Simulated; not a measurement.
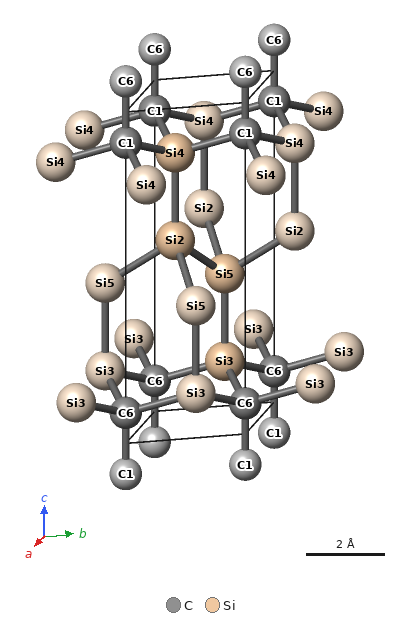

**Figure 1.** The structure (ball-and-stick view of the cell of the calculation, seen slightly off an axis; neighbours outside the cell are drawn fainter; atoms are numbered from 1 in the order of the input). An atom can appear more than once, as a periodic image. Near neighbours in the periodic cell (some may lie outside the picture): C has 1 C at 1.63 Å and 3 Si at 1.96 Å; Si has 4 Si at 2.24 to 2.34 Å; Si has 3 C at 1.96 Å and 1 Si at 2.34 Å.

# Run report: Si2C, single-point calculation

The run: single-point calculation of Si2C (6 atoms in the cell). Method and program: DFT, pw91, plane waves, PAW.

The structure was built on a prototype by a generator. The geometry comes from this level: r2SCAN.

The input:
```yaml
crystal:
  lattice:
    - [3.2107992482, 0.0, 0.0]
    - [-1.6053996241, 2.7806337154, 0.0]
    - [0.0, 0.0, 8.8447487905]
  atoms:
    - { symbol: C, position: [0.0, 0.0, 0.9076288133] }
    - { symbol: Si, position: [0.6666666667, 0.3333333333, 0.5710225381] }
    - { symbol: Si, position: [0.3333333333, 0.6666666667, 0.1646860694] }
    - { symbol: Si, position: [0.6666666667, 0.3333333333, 0.8353139306] }
    - { symbol: Si, position: [0.3333333333, 0.6666666667, 0.4289774619] }
    - { symbol: C, position: [0.0, 0.0, 0.0923711867] }
kpoints:
  mp_grid: { grid: [6, 6, 2] }
hamiltonian:
  xc: pw91
scf:
  occupations: { method: fermi_dirac, width: 0.02 }
  n_extra_bands: 5
output:
  forces: true
  stress: true
  eigenvalues: true
```

Machine: 4 threads of Arm Neoverse V1, 112 GiB of memory available, shared host.

Launch command:
```bash
dft run input.yaml --threads 4 --pin off --max-ram 4608MiB --backend cpu --events-out ev --progress --plain --runs-dir out
```

Output:
```
Error: YAML parse error: error: line 16 column 7: hamiltonian.xc: unknown variant `pw91`, expected one of `lda`, `lda-pw`, `pw92`, `pbe`, `pbesol`, `rpbe`, `revpbe`, `blyp`, `pbe0`, `revpbe0`, `b3lyp`, `b3lyp5`, `hse06`, `wpbeh`, `hiss`, `lc_wpbe`, `cam_b3lyp`, `hf`, `r2scan`, `r2scanh`, `r2scan0`, `r2scan50`
  --> <input>:16:7
   |
14 |   mp_grid: { grid: [6, 6, 2] }
15 | hamiltonian:
16 |   xc: pw91
   |       ^ hamiltonian.xc: unknown variant `pw91`, expected one of `lda`, `lda-pw`, `pw92`, `pbe`, `pbesol`, `rpbe`, `revpbe`, `blyp`, `pbe0`, `revpbe0`, `b3lyp`, `b3lyp5`, `hse06`, `wpbeh`, `hiss`, `lc_wpbe`, `cam_b3lyp`, `hf`, `r2scan`, `r2scanh`, `r2scan0`, `r2scan50`
17 | scf:
18 |   occupations: { method: fermi_dirac, width: 0.02 }
   |
```

Outcome:

| quantity | value |
| --- | --- |
| outcome | refused by the program |
| space group (tolerance 0.01 Å) | P-3m1 (164) |

Diagnosis:

Some settings of this run were drawn to be unusual or wrong. The program refused the input: “YAML parse error: error: line 16 column 7: hamiltonian.xc: unknown variant `pw91`, expected one of `lda`, `lda-pw`, `pw92`, `pbe`, `pbesol`, `rpbe`, `revpbe`, `blyp`, `pbe0`, `revpbe0`, `b3lyp`, `b3lyp5`, `hse06`, `wpbeh`, `hiss`, `lc_wpbe`, `cam_b3lyp`, `hf`, `r2scan`, `r2scanh`, `r2scan0`, `r2scan50` --> …”

Run time: the run behind this (6 atoms in its input) lasted 0.02 s of wall time on 4 threads of Arm Neoverse V1. The machine was shared, so the time is rough. The program was a development build.
